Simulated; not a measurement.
ThSO: geometry relaxation

ThSO (6 atoms in the cell), computed with DFT PBEsol, scalar-relativistic, plane waves, PAW, no spin polarisation.

It belongs to a series of runs on one base structure; here: volume 17.357 Å³/atom.

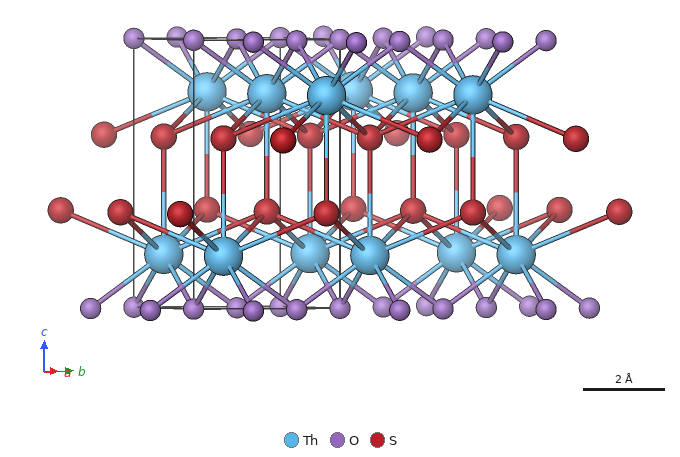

*The structure as given in the input (ball-and-stick view of the cell of the calculation, repeated 2 × 2 × 1, seen at an oblique angle; bonded neighbours outside the cell are drawn too).*

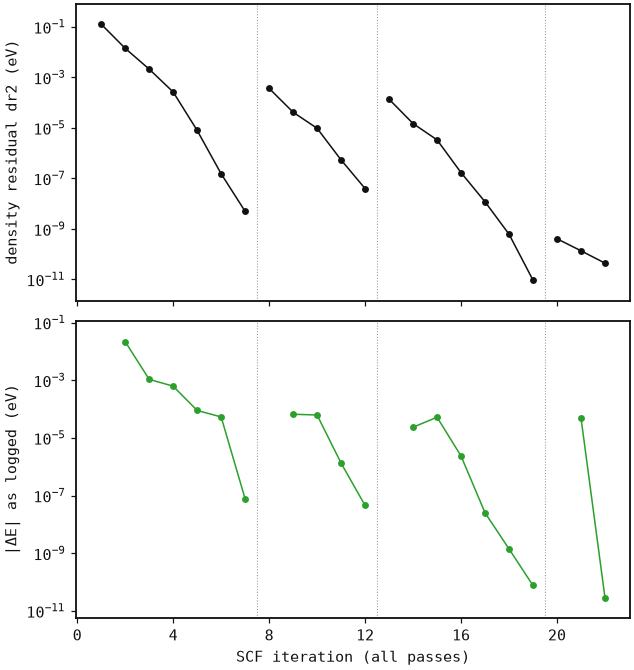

*Convergence of the self-consistent field: density residual dr2 and size of the energy change against the SCF iteration. The dotted lines part the SCF passes of the relaxation: geometry steps, rejected trials and re-solves on a re-selected basis.*

The passes take 7, 5, 7 and 3 iterations.

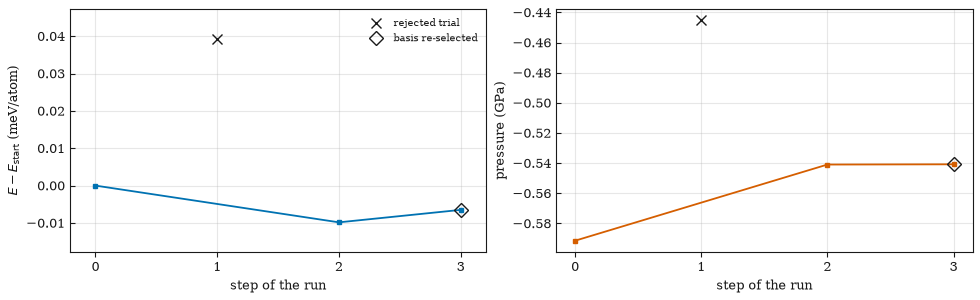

*Progress of the relaxation, step by step (the first geometry is step 0 here and step 1 in the log).*

No atom moves by more than 0.005 Å relative to the cell. The space group stays P4/nmm (No. 129). Over 2 geometry steps the energy falls by next to nothing (0.0 meV per atom). Largest force component: 0.038 eV/Å at the start, 0.0054 eV/Å at the end. Pressure: −0.59 GPa at the start and −0.54 GPa at the end. The line search rejected the trial step at point 1 (counted from 0) and went back. A last SCF at the same geometry on a re-selected plane-wave basis shifts the energy by +0.0 meV per atom. (Atoms are counted from 1 in the order of the input.)

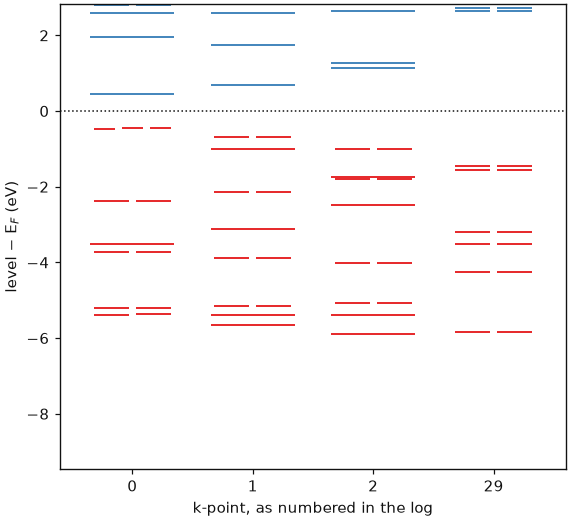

*Kohn–Sham levels near the Fermi level (dotted) at the few k-points that the log prints; levels within 0.02 eV of each other stand side by side.*

Among these points the highest filled and lowest empty levels are 0.92 eV apart, which is the gap on the mesh.

The input that produced these results follows, with the program's output.

## Input
```yaml
crystal:
  lattice:
    - [3.941455831, 0.0, 0.0]
    - [0.0, 3.941455831, 0.0]
    - [0.0, 0.0, 6.7036395749]
  atoms:
    - { symbol: Th, position: [0.5, 0.0, 0.2003351018] }
    - { symbol: Th, position: [0.0, 0.5, 0.7996648982] }
    - { symbol: O, position: [0.0, 0.0, 0.0] }
    - { symbol: O, position: [0.5, 0.5, 0.0] }
    - { symbol: S, position: [0.5, 0.0, 0.6381866459] }
    - { symbol: S, position: [0.0, 0.5, 0.3618133541] }
basis:
  ecutwfc: 420
  ecutrho_ratio: 4
kpoints:
  mp_grid: { grid: [6, 6, 4] }
hamiltonian:
  xc: pbesol
scf:
  occupations: { method: gaussian, width: 0.05 }
output:
  forces: true
  stress: true
  eigenvalues: true
relax:
  f_tol: 0.01
  max_steps: 40
  cell: { stress_tol: 0.1, fix: [volume] }
```

Command:
```bash
dft run input.yaml --threads 4 --pin off --max-ram 8192MiB --backend cpu --events-out ev --progress --plain --runs-dir out
```

## The program's output
```
Engine: dft, aarch64-unknown-linux-gnu
Pseudopotentials: kind: paw
Pseudopotential: Th, paw, valence charge 12, recommended cutoff 420 eV (normal), Th.paw
Pseudopotential: O, paw, valence charge 6, recommended cutoff 420 eV (normal), O.paw
Pseudopotential: S, paw, valence charge 6, recommended cutoff 420 eV (normal), S.paw
Functional definition: PBEsol
  exchange = pbesol_x
  correlation = pbesol_c
Crystal: 6 atoms, lattice volume = 104.142 Å³
Basis set: ecut = 420 eV, 2063 PW (Γ), exchange–correlation on 54×54×90 points (8 copies of the dense FFT grid, shifted against one another)
Bands: 30, of which v1, the nominal top of the filled ones, is band 24 counted from 1 (23 counted from 0)
Symmetry: 16 space group operations
Space group: P4/nmm (ITA 129), of the structure as read, at distance tolerance 4.7e-5 Å
k-points: 30 of 144
Non-local potential: Th, projectors of the file, l = 0: 3, l = 1: 2, l = 2: 2, l = 3: 3
Non-local potential: O, projectors of the file, l = 0: 2, l = 1: 2, l = 2: 1
Non-local potential: S, projectors of the file, l = 0: 2, l = 1: 2, l = 2: 2
PAW form: soft (Blöchl's): semilocal exchange-correlation on the pseudo side does not see the compensation charge
PAW frozen core: Th, regenerated for the run's functional, and the local potential with it (the file was generated under x = pbe(κ = 0.804, μ = 0.2195149727645171), c = pbe(β = 0.06672455060314922))
PAW frozen core: O, regenerated for the run's functional, and the local potential with it (the file was generated under x = pbe(κ = 0.804, μ = 0.2195149727645171), c = pbe(β = 0.06672455060314922))
PAW frozen core: S, regenerated for the run's functional, and the local potential with it (the file was generated under x = pbe(κ = 0.804, μ = 0.2195149727645171), c = pbe(β = 0.06672455060314922))
PAW one-centre angular grid: Th, 590 points (default); XC on 64 Gauss nodes
PAW one-centre angular grid: O, 110 points (default); XC on 64 Gauss nodes
PAW one-centre angular grid: S, 110 points (default); XC on 64 Gauss nodes
Initial density: superposition of atomic densities (neutral atoms: chi_scale 0, normalization atom), corrected by the library's trained network
Initial wavefunctions: pseudopotential atomic-orbital guess
Functional: x = pbesol(κ = 0.804, μ = 0.12345679012345678), c = pbesol(β = 0.046)
SCF iter   1: F=—  HF=-29017.312798 eV  |F-HF|=—  |Δ(HF+E_count)|=         —  Δρ=1.18e-2  dr2=1.28e-1  ethr=1.77e-3  ⟨swp⟩=5.5  Hψ=4044  notcnv=0
preconditioner: auto → Resta (q_TF=auto, 2.398 Å⁻¹)  ε∞=5.2  [insulator: Δε(μ)=0.810 eV  Ē_g=11.815 eV  σ=0.050 eV  W_gap=1.00  n_scr=20 (ndim 8)  ℏωp=24.1 eV  f_vac=0.000  D(μ)=0.00/eV (n_scr^D=0)  ε∞_Penn≈5.2]
SCF iter   2: F=—  HF=-29017.290922 eV  |F-HF|=—  |Δ(HF+E_count)|=   2.19e-2  Δρ=4.22e-3  dr2=1.42e-2  ethr=2.66e-4  ⟨swp⟩=3.1  Hψ=2045  notcnv=0  defer=45
SCF iter   3: F=—  HF=-29017.289843 eV  |F-HF|=—  |Δ(HF+E_count)|=   1.08e-3  Δρ=1.90e-3  dr2=2.13e-3  ethr=2.96e-5  ⟨swp⟩=2.0  Hψ=1265  notcnv=0  defer=45
SCF iter   4: F=—  HF=-29017.290467 eV  |F-HF|=—  |Δ(HF+E_count)|=   6.24e-4  Δρ=6.20e-4  dr2=2.65e-4  ethr=4.44e-6  ⟨swp⟩=2.1  Hψ=1563  notcnv=0  defer=45
SCF iter   5: F=—  HF=-29017.290557 eV  |F-HF|=—  |Δ(HF+E_count)|=   9.00e-5  Δρ=9.48e-5  dr2=7.98e-6  ethr=5.52e-7  ⟨swp⟩=2.0  Hψ=1275  notcnv=0  defer=45
SCF iter   6: F=—  HF=-29017.290503 eV  |F-HF|=—  |Δ(HF+E_count)|=   5.36e-5  Δρ=1.16e-5  dr2=1.53e-7  ethr=1.66e-8  ⟨swp⟩=2.4  Hψ=1574  notcnv=0  defer=45
SCF iter   7: F=-29017.290503 eV  HF=-29017.290503 eV  |F-HF|=1.24e-9  |Δ(HF+E_count)|=   7.73e-8  Δρ=2.04e-6  dr2=5.00e-9  ethr=2.08e-10  ⟨swp⟩=11.0  Hψ=4233  notcnv=0
SCF 1 converged in 7 iterations: F = -29017.290503 eV  dr2 = 5.00e-9
  greatest PAW one-centre occupation: 0.980 electrons in one spin orbital (limit 2), on the Th atom at site 1 (counted from 0), in its partial waves of l = 0
relax step   1: F+E_penalty+E_count = -29017.29050329 eV  Δ(F+E_penalty+E_count) = +0.000e0 eV  max|allowed force component| = 3.812e-2 eV/Å  Δτ_max = 0.0000 Å  P = -0.591 GPa  Ω = 104.142 Å³  fix = [volume]  reactions: volume -0.591 GPa  (7 SCF iters, dr2 threshold 1.00e-7 eV, accepted)
Initial density: handed on by an earlier stage of this run
Initial wavefunctions: those handed on with the density
iter 1 solved again at ethr=7.40e-7 eV; its pass at ethr=3.10e-3 eV (dr2=3.55e-4 eV) is discarded
SCF iter   1: F=—  HF=-29017.290397 eV  |F-HF|=—  |Δ(HF+E_count)|=         —  Δρ=5.48e-4  dr2=3.69e-4  ethr=7.40e-7  ⟨swp⟩=2.7  Hψ=5065  notcnv=0
preconditioner: auto → Resta (q_TF=auto, 2.398 Å⁻¹)  ε∞=5.1  [insulator: Δε(μ)=0.925 eV  Ē_g=11.919 eV  σ=0.050 eV  W_gap=1.00  n_scr=20 (ndim 8)  ℏωp=24.1 eV  f_vac=0.000  D(μ)=0.00/eV (n_scr^D=0)  ε∞_Penn≈5.1]
SCF iter   2: F=—  HF=-29017.290331 eV  |F-HF|=—  |Δ(HF+E_count)|=   6.64e-5  Δρ=2.30e-4  dr2=4.19e-5  ethr=7.40e-7  ⟨swp⟩=2.0  Hψ=1257  notcnv=0
SCF iter   3: F=—  HF=-29017.290268 eV  |F-HF|=—  |Δ(HF+E_count)|=   6.25e-5  Δρ=1.15e-4  dr2=9.67e-6  ethr=8.74e-8  ⟨swp⟩=2.1  Hψ=1438  notcnv=0
SCF iter   4: F=—  HF=-29017.290267 eV  |F-HF|=—  |Δ(HF+E_count)|=   1.34e-6  Δρ=2.69e-5  dr2=5.41e-7  ethr=2.01e-8  ⟨swp⟩=2.0  Hψ=1290  notcnv=0
SCF iter   5: F=-29017.290267 eV  HF=-29017.290267 eV  |F-HF|=8.86e-9  |Δ(HF+E_count)|=   4.56e-8  Δρ=5.13e-6  dr2=3.99e-8  ethr=1.89e-10  ⟨swp⟩=7.6  Hψ=4325  notcnv=0
SCF 2 converged in 5 iterations: F = -29017.290267 eV  dr2 = 3.99e-8
relax step   2: F+E_penalty+E_count = -29017.29026692 eV  Δ(F+E_penalty+E_count) = +2.364e-4 eV  max|allowed force component| = 8.598e-2 eV/Å  Δτ_max = 0.0050 Å  P = -0.445 GPa  Ω = 104.142 Å³  energy of the carried Pulay correction = +1.098e-16 eV  fix = [volume]  (5 SCF iters, dr2 threshold 9.08e-8 eV, rejected (line search))
iter 1 solved again at ethr=2.79e-7 eV; its pass at ethr=3.10e-3 eV (dr2=1.34e-4 eV) is discarded
SCF iter   1: F=—  HF=-29017.290640 eV  |F-HF|=—  |Δ(HF+E_count)|=         —  Δρ=3.59e-4  dr2=1.37e-4  ethr=2.79e-7  ⟨swp⟩=2.6  Hψ=5008  notcnv=0
preconditioner: auto → Resta (q_TF=auto, 2.398 Å⁻¹)  ε∞=5.1  [insulator: Δε(μ)=0.921 eV  Ē_g=11.913 eV  σ=0.050 eV  W_gap=1.00  n_scr=20 (ndim 8)  ℏωp=24.1 eV  f_vac=0.000  D(μ)=0.00/eV (n_scr^D=0)  ε∞_Penn≈5.1]
SCF iter   2: F=—  HF=-29017.290617 eV  |F-HF|=—  |Δ(HF+E_count)|=   2.35e-5  Δρ=1.52e-4  dr2=1.49e-5  ethr=2.79e-7  ⟨swp⟩=2.0  Hψ=1273  notcnv=0
SCF iter   3: F=—  HF=-29017.290564 eV  |F-HF|=—  |Δ(HF+E_count)|=   5.25e-5  Δρ=7.49e-5  dr2=3.37e-6  ethr=3.09e-8  ⟨swp⟩=2.1  Hψ=1436  notcnv=0
SCF iter   4: F=—  HF=-29017.290562 eV  |F-HF|=—  |Δ(HF+E_count)|=   2.36e-6  Δρ=1.62e-5  dr2=1.70e-7  ethr=7.02e-9  ⟨swp⟩=2.1  Hψ=1343  notcnv=0
SCF iter   5: F=—  HF=-29017.290562 eV  |F-HF|=—  |Δ(HF+E_count)|=   2.54e-8  Δρ=2.85e-6  dr2=1.19e-8  ethr=3.53e-10  ⟨swp⟩=2.3  Hψ=1624  notcnv=0
SCF iter   6: F=—  HF=-29017.290562 eV  |F-HF|=—  |Δ(HF+E_count)|=   1.42e-9  Δρ=6.63e-7  dr2=6.22e-10  ethr=2.49e-11  ⟨swp⟩=2.7  Hψ=1441  notcnv=0
SCF iter   7: F=-29017.290562 eV  HF=-29017.290562 eV  |F-HF|=1.09e-11  |Δ(HF+E_count)|=  7.64e-11  Δρ=1.00e-7  dr2=9.44e-12  ethr=1.00e-12  ⟨swp⟩=4.9  Hψ=3530  notcnv=0
SCF 3 converged in 7 iterations: F = -29017.290562 eV  dr2 = 9.44e-12
relax step   3: F+E_penalty+E_count = -29017.29056208 eV  Δ(F+E_penalty+E_count) = -5.879e-5 eV  max|allowed force component| = 5.368e-3 eV/Å  Δτ_max = 0.0016 Å  P = -0.541 GPa  Ω = 104.142 Å³  energy of the carried Pulay correction = +5.491e-17 eV  fix = [volume]  reactions: volume -0.541 GPa  (7 SCF iters, accepted)
Initial wavefunctions: pseudopotential atomic-orbital guess (no wavefunctions were taken with the density)
iter 1 solved again at ethr=1.36e-8 eV; its pass at ethr=3.10e-3 eV (dr2=6.53e-6 eV) is discarded
SCF iter   1: F=—  HF=-29017.290592 eV  |F-HF|=—  |Δ(HF+E_count)|=         —  Δρ=1.27e-6  dr2=4.09e-10  ethr=1.36e-8  ⟨swp⟩=5.1  Hψ=7414  notcnv=0
preconditioner: auto → Resta (q_TF=auto, 2.398 Å⁻¹)  ε∞=5.1  [insulator: Δε(μ)=0.921 eV  Ē_g=11.914 eV  σ=0.050 eV  W_gap=1.00  n_scr=20 (ndim 8)  ℏωp=24.1 eV  f_vac=0.000  D(μ)=0.00/eV (n_scr^D=0)  ε∞_Penn≈5.1]
SCF iter   2: F=—  HF=-29017.290542 eV  |F-HF|=—  |Δ(HF+E_count)|=   4.98e-5  Δρ=6.71e-7  dr2=1.37e-10  ethr=1.00e-12  ⟨swp⟩=5.2  Hψ=5447  notcnv=0
SCF iter   3: F=-29017.290542 eV  HF=-29017.290542 eV  |F-HF|=2.18e-11  |Δ(HF+E_count)|=  2.91e-11  Δρ=4.31e-7  dr2=4.44e-11  ethr=1.00e-12  ⟨swp⟩=3.0  Hψ=2748  notcnv=0
SCF 4 converged in 3 iterations: F = -29017.290542 eV  dr2 = 4.44e-11
relax step   4: F+E_penalty+E_count = -29017.29054232 eV  Δ(F+E_penalty+E_count) = +1.977e-5 eV  max|allowed force component| = 5.367e-3 eV/Å  Δτ_max = 0.0000 Å  P = -0.541 GPa  Ω = 104.142 Å³  fix = [volume]  reactions: volume -0.541 GPa  stress off target by 4.59e-3 GPa on what of the cell is left free  SCF on the basis re-selected at this cell (its energy is not comparable with the rows above)  (3 SCF iters)
basis re-selected at this cell: Δ(F+E_penalty+E_count) = +1.977e-5 eV, ΔP = +0.000 GPa vs the last step (what re-selecting the basis moved, of the pressure what is left beyond the Pulay correction that the steps carried, after the strain that the cell walked since its last selection, with what the two solves' SCF thresholds leave and, on support functions, any second-order correction that the steps lacked; it is no measure of the basis error at this ecutwfc). This SCF's stress stands 4.59e-3 GPa from its target on what of the cell is left free (relax.cell.stress_tol is 1.00e-1 GPa) and its largest allowed force component is 5.37e-3 eV/Å (relax.f_tol is 1.00e-2 eV/Å): within both
SCF converged after 3 iterations
Free energy (F): -29017.290542 eV
Harris-Foulkes:  -29017.290542 eV  (|F-HF|=2.18e-11)
Internal energy: -29017.290542 eV  (E = F + TS)
E sigma→0 (E₀):  -29017.290542 eV
Fermi energy:    13.007029 eV
--- Per-component energies (eV) ---
  E_band       = 64.109736
  E_kinetic    = 1023.408474
  E_local      = -1706.330774  (includes V_loc(G=0)·N_el)
  E_nonlocal   = 471.734395
  E_hartree    = 588.287833
  E_xc         = -1116.345741
  E_vxc        = -725.487270  (∫ρ·V_xc dr)
  E_paw        = -25219.969034  (= ΣΔE_a)
  E_vpaw       = -175.795605  (= ΣTr[D̂ρ^β])
  E_aug_tail   = 0.004858  (compensation charges beyond the density's cutoff)
  E_ewald      = -3058.549685
  E_core_change = 0.469132  (= ΣΔE_core)
  E_smearing   = -0.000000  (= −TS)
  E_closure    = -0.000000  (closes the sum)
  Σ components = -29017.290542   (vs F -29017.290542, Δ=0.00e0)
--- Forces (eV/Å), atoms counted from 1 ---
  atom   1  Th     0.00000000     0.00000000     0.00008638
  atom   2  Th     0.00000000     0.00000000    -0.00008638
  atom   3  O      0.00000000     0.00000000    -0.00000000
  atom   4  O      0.00000000     0.00000000     0.00000000
  atom   5  S      0.00000000     0.00000000    -0.00536659
  atom   6  S      0.00000000     0.00000000     0.00536659
  max |Σ_I F_I| component: 0.00e0 eV/Å
--- Stress (GPa, compression-positive) ---
       -0.538489       0.000000       0.000000
        0.000000      -0.538489       0.000000
        0.000000       0.000000      -0.545373
  P = ⅓ Tr σ = -0.5408 GPa (-5.408 kbar)
--- Band table (eV; the first three rows and the last of 30) ---
  k-point 0: bands = ["-25.8742", "-25.7759", "-7.3986", "-5.3487", "-3.9928", "-3.9928", "-3.6074", "-3.5298", "-3.5298", "-2.4540", "1.2417", "1.2994", "7.6265", "7.6361", "7.8108", "7.8108", "9.2783", "9.2783", "9.4839", "10.6187", "10.6187", "12.5340", "12.5457", "12.5457", "13.4664", "14.9597", "15.5896", "15.8034", "15.8034", "15.9949"]
  k-point 1: bands = ["-25.8727", "-25.7776", "-7.3846", "-5.3486", "-3.9820", "-3.9820", "-3.8295", "-3.5425", "-3.5425", "-2.1332", "1.0073", "1.4434", "7.3487", "7.6257", "7.8666", "7.8666", "9.1288", "9.1288", "9.8993", "10.8783", "10.8783", "11.9960", "12.3207", "12.3207", "13.6828", "14.7474", "15.6096", "15.8752", "15.8752", "15.9170"]
  k-point 2: bands = ["-25.8710", "-25.7792", "-7.3702", "-5.3486", "-3.9943", "-3.9706", "-3.9706", "-3.5558", "-3.5558", "-1.8541", "0.8301", "1.5165", "7.1121", "7.6155", "7.9316", "7.9316", "8.9886", "8.9886", "10.5256", "11.2223", "11.2223", "11.2541", "11.9921", "11.9921", "14.1545", "14.2772", "15.6383", "15.8723", "15.9055", "15.9735"]
  k-point 29: bands = ["-25.7590", "-25.7590", "-7.4318", "-7.4318", "-4.1985", "-4.1985", "-4.0423", "-4.0423", "-1.6966", "-1.6966", "1.2285", "1.2285", "7.1722", "7.1722", "8.7453", "8.7453", "9.5052", "9.5052", "9.8057", "9.8057", "11.4486", "11.4486", "11.5587", "11.5587", "15.6508", "15.6508", "15.7341", "15.7341", "15.8811", "15.8811"]
--- Relaxed structure (3 steps of the walk, 2 accepted, 1 SCFs on fresh bases) ---
  F+E_penalty+E_count = -29017.29054232 eV   max|allowed force component| = 5.367e-3 eV/Å   (the final SCF, on the basis selected at the relaxed cell)
  cell:  # Å, volume = 104.1415 Å³
    - [3.9409695689208752, 0.0, 0.0]
    - [0.0, 3.9409695689208752, 0.0]
    - [0.0, 0.0, 6.705293952972858]
  atoms:
    - { symbol: Th, position: [0.5000000000000001, 0.0, 0.2000972862193309] }
    - { symbol: Th, position: [0.0, 0.5000000000000001, 0.7999027137806691] }
    - { symbol: O, position: [0.0, 0.0, 8.086668147740654e-21] }
    - { symbol: O, position: [0.5000000000000001, 0.5000000000000001, 8.086668147739965e-21] }
    - { symbol: S, position: [0.5000000000000001, 0.0, 0.6383128784169714] }
    - { symbol: S, position: [0.0, 0.5000000000000001, 0.36168712158302874] }
```

## Trajectory as extended XYZ (Å, eV, eV/Å), 4 frames, from step=1 to step=4
```
6
Lattice="3.9415 0.0000 0.0000 0.0000 3.9415 0.0000 0.0000 0.0000 6.7036" Properties=species:S:1:pos:R:3:forces:R:3 step=1 energy=-29017.29050 pressure_GPa=-0.59
Th    1.9707    0.0000    1.3430    0.0000   0.0000  -0.0381
Th    0.0000    1.9707    5.3607    0.0000   0.0000   0.0381
O     0.0000    0.0000    0.0000    0.0000   0.0000   0.0000
O     1.9707    1.9707    0.0000    0.0000   0.0000   0.0000
S     1.9707    0.0000    4.2782    0.0000   0.0000   0.0013
S     0.0000    1.9707    2.4255    0.0000   0.0000  -0.0013
6
Lattice="3.9411 0.0000 0.0000 0.0000 3.9411 0.0000 0.0000 0.0000 6.7050" Properties=species:S:1:pos:R:3:forces:R:3 step=2 energy=-29017.29027 pressure_GPa=-0.45 accepted=F
Th    1.9705    0.0000    1.3383    0.0000   0.0000   0.0860
Th    0.0000    1.9705    5.3667    0.0000   0.0000  -0.0860
O     0.0000    0.0000    0.0000    0.0000   0.0000   0.0000
O     1.9705    1.9705    0.0000    0.0000   0.0000   0.0000
S     1.9705    0.0000    4.2788    0.0000   0.0000   0.0092
S     0.0000    1.9705    2.4263    0.0000   0.0000  -0.0092
6
Lattice="3.9410 0.0000 0.0000 0.0000 3.9410 0.0000 0.0000 0.0000 6.7053" Properties=species:S:1:pos:R:3:forces:R:3 step=3 energy=-29017.29056 pressure_GPa=-0.54
Th    1.9705    0.0000    1.3417    0.0000   0.0000   0.0001
Th    0.0000    1.9705    5.3636    0.0000   0.0000  -0.0001
O     0.0000    0.0000    0.0000    0.0000   0.0000   0.0000
O     1.9705    1.9705    0.0000    0.0000   0.0000   0.0000
S     1.9705    0.0000    4.2801    0.0000   0.0000  -0.0054
S     0.0000    1.9705    2.4252    0.0000   0.0000   0.0054
6
Lattice="3.9410 0.0000 0.0000 0.0000 3.9410 0.0000 0.0000 0.0000 6.7053" Properties=species:S:1:pos:R:3:forces:R:3 step=4 energy=-29017.29054 pressure_GPa=-0.54
Th    1.9705    0.0000    1.3417    0.0000   0.0000   0.0001
Th    0.0000    1.9705    5.3636    0.0000   0.0000  -0.0001
O     0.0000    0.0000    0.0000    0.0000   0.0000   0.0000
O     1.9705    1.9705    0.0000    0.0000   0.0000   0.0000
S     1.9705    0.0000    4.2801    0.0000   0.0000  -0.0054
S     0.0000    1.9705    2.4252    0.0000   0.0000   0.0054
```

## Key numbers

- outcome: converged
- space group (tolerance 0.01 Å): P4/nmm (129)
- electrons treated: 48
- free energy: −29017.2905 eV
- Fermi energy: 13.007 eV
- gap on the k-point mesh: 0.92 eV
- pressure: −0.54 GPa
- final volume: 104.14 Å³
- largest force (length of the vector) at the end: 0.005 eV/Å
- final cell: a = 3.941 Å, b = 3.941 Å, c = 6.705 Å, α = 90.00°, β = 90.00°, γ = 90.00°
- hardware: 4 threads of Arm Neoverse V1, 24 GiB of memory available, shared host
- wall time: 8 s (CPU time 30 s)
- peak memory: 0.48 GiB

## Remarks

Spin–orbit coupling is left out, which matters for Th.
